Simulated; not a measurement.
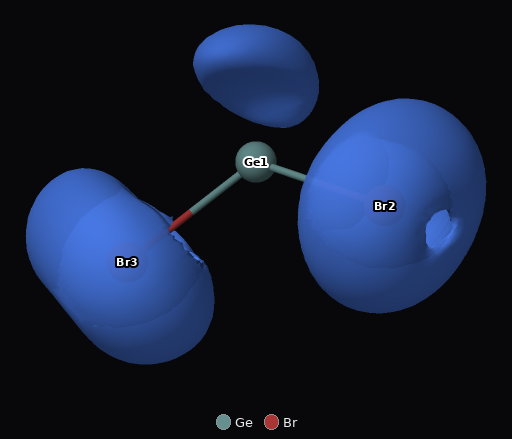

*Br2Ge (charge +1, doublet). Isosurface of the ELF at 0.75 (blue), seen at a tilt. Only the valence region is drawn (cores and ρ < 0.01 e/Å³ removed).*

Geometry: r2SCAN-D4/def2-TZVP.

Method: UKS PBE0-D4/def2-TZVP.

```xyz
3

Ge   -0.4903    0.4274    0.3317
Br    1.4815    0.0567    1.3132
Br   -0.9912   -0.4842   -1.6449
```

> Describe the localisation domains.

The ELF exceeds this value in one lobe on Ge, pointing away from the bonds (non-bonding electrons) and two regions wrapped around Br (the valence shell of each).

Values along some short contacts:
Ge–Br (2.23 Å): the ELF peaks at about 0.70 in the valence shell of Br, 1.0 Å from its nucleus, and is about 0.70 at the midpoint.

Run time: the PBE0-D4/def2-TZVP single point behind this (3 atoms in its input) took 3.9 s on 4 threads of Intel Xeon at 2.7 GHz. The host was shared with other jobs. The program was a development build.
